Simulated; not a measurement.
# How the atoms of MgI₂ vibrate

MgI₂ in the cubic space group Fm3̄m. The arrows show how the atoms move in two of the vibrations at the zone centre; half a period later all arrows turn round. Modes computed with PBEsol by linear response (a plane-wave cutoff of 420 eV and 8 × 8 × 8 k-points), at the computed lattice constants.

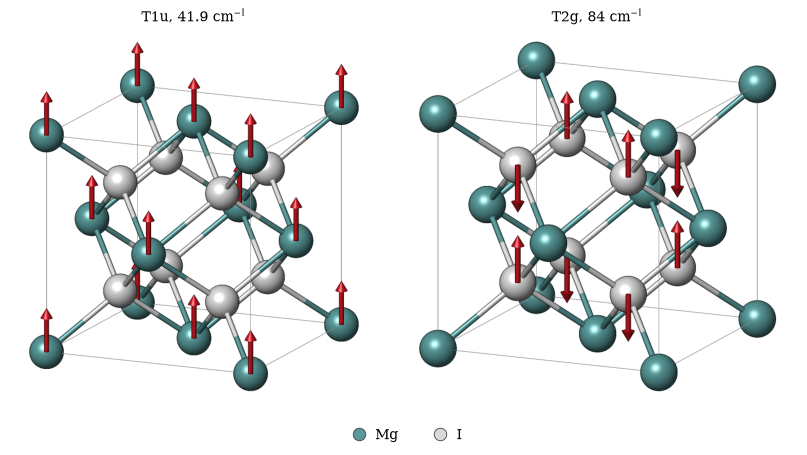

The T1u mode at 41.9 cm⁻¹ is threefold, so the motion can also point elsewhere; in it Mg has 91 % of the kinetic energy. It absorbs infrared light. The T2g mode at 84 cm⁻¹ is threefold, so the motion can also point elsewhere; in it only I atoms move. It is seen in Raman scattering. For polar vibrations these are the transverse frequencies; the longitudinal partner, which the crystal's own electric field lifts, lies higher.

Away from the zone centre this structure has imaginary frequencies with PBEsol, so it isn't stable at this level.

This is a hypothetical crystal: its structure was drawn up for calculations, not measured.

Cost of the run (DFPT phonons and Raman tensors, PBEsol, MgI2, 3 atoms, k-mesh 8×8×8, cutoff 420 eV): 2.3 min of wall time on 4 threads of Intel Xeon Platinum 8488C (Sapphire Rapids), shared host.
